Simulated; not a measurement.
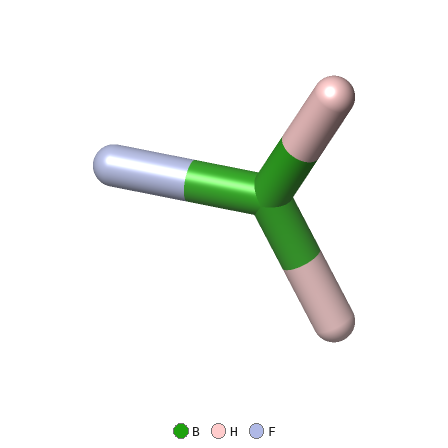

Rendered structure (stick style). Every bond is drawn as one stick, whatever its order.

The geometry was computed by an optimisation with PBE0-D4/def2-TZVP.

Count the atoms of each element.

BFH2, 4 atoms: 1 boron, 1 fluorine and 2 hydrogen.

What is the point group of this geometry?

C2v.

Count the bonded pairs by element.

2 B–H, 1 B–F. Sticks follow a distance rule.

The parts below concern this one geometry. Atoms keep their numbers from picture to picture.

### Vibrations

Harmonic vibrations computed with RKS PBE0-D4/def2-TZVP at a stationary point of the same level.

How many vibrational modes are there, and where do they lie?

6 modes: 1017, 1079, 1180, 1362, 2572, 2677 cm⁻¹.

### Dipole moment

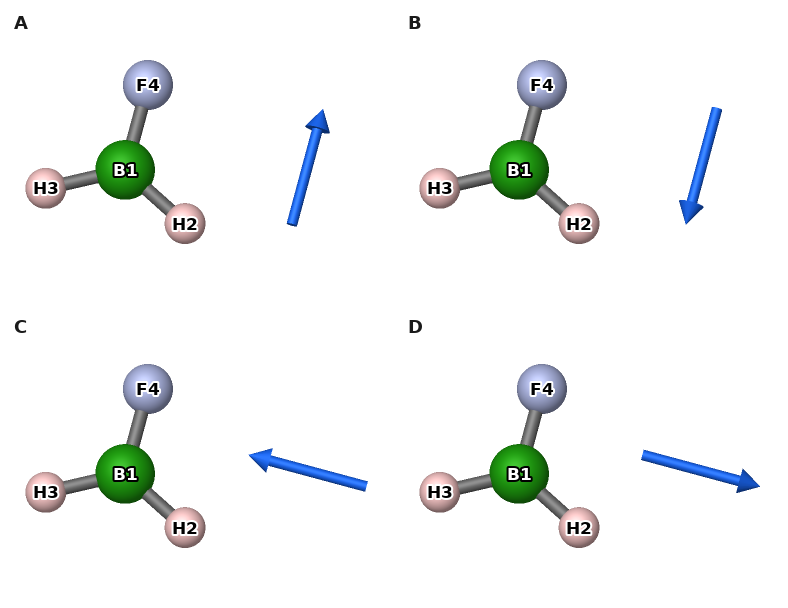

The same molecule four times, each with an arrow. Properties computed with RKS PBE0-D4/def2-TZVP.

Which arrow points along the dipole moment, from the negative to the positive end?

B. The dipole moment is 0.73 D; it points from the side of F4 to the side of H2, H3 (the outermost atoms at the two ends).

### Charges

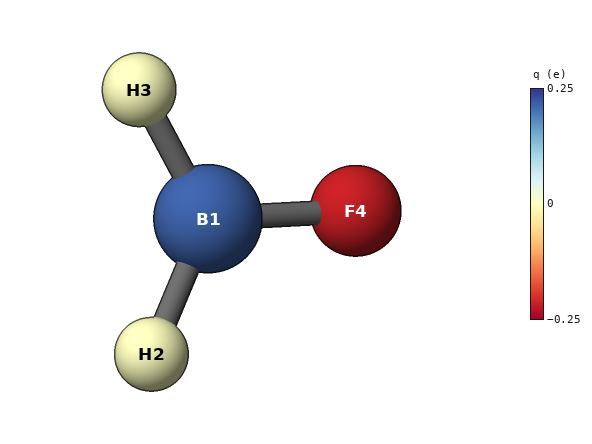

Atoms are coloured by their Mulliken charges. Level of theory: RKS PBE0-D4/def2-TZVP.

List the Mulliken charges.

```tsv
atom	value (e)
B1	0.21
H2	0.00
H3	0.00
F4	−0.21
```

Mulliken values depend strongly on the basis set and can even reverse the polarity of a bond.

Wall-clock times with 4 atoms in the input: PBE0-D4/def2-TZVP vibrational analysis, 2.3 s; PBE0-D4/def2-TZVP relaxation, 2.8 s. They ran on 2 threads of Arm Neoverse V2. Launch command: `dft run in.yaml --threads 2 --pin off --events-out ev --progress --plain --max-ram 4352MiB`. Each time covers all that its run computed. The hosts were shared, and the program was a development build.
